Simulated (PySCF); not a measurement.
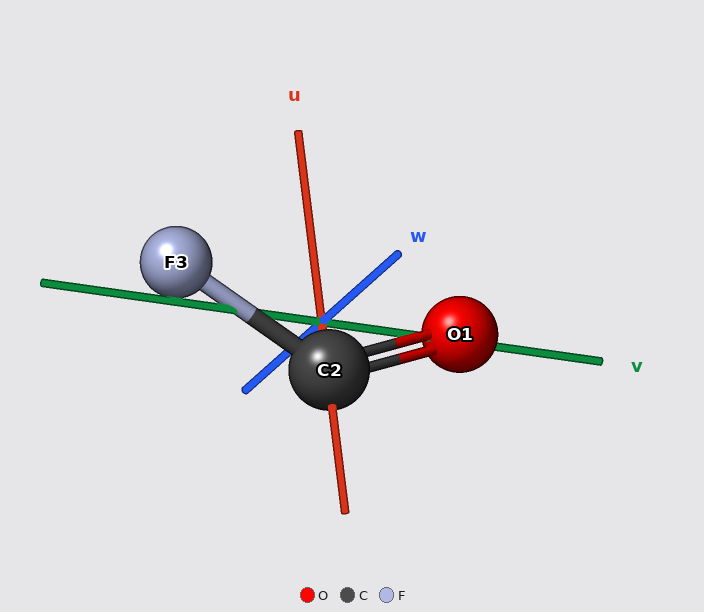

The lines u, v and w are the principal axes of the g tensor. Charge 0, doublet. Computed geometry: PBE0-D3(BJ)/def2-SVP optimisation. No frequency run is at hand to confirm it as a minimum. Level of theory: UKS PBE, IGLO-III on C F O, non-relativistic, mean-field spin-orbit, GIAO (PySCF 2.14.0).

Along which axis does g lie farthest from the free-electron value?

Answer. Along v (in the molecular plane): the shift is −5131 ppm.

Give the principal values and shifts.

| axis | g | shift (ppm) |
| --- | --- | --- |
| u | 2.00146 | −861 |
| v | 1.99719 | −5131 |
| w | 2.00366 | 1344 |

The PySCF run behind this (3 atoms in its input) took 3.9 s on one thread of Arm Neoverse V1, with a peak memory of 0.34 GiB. The host was shared with other jobs, which can slow a run.
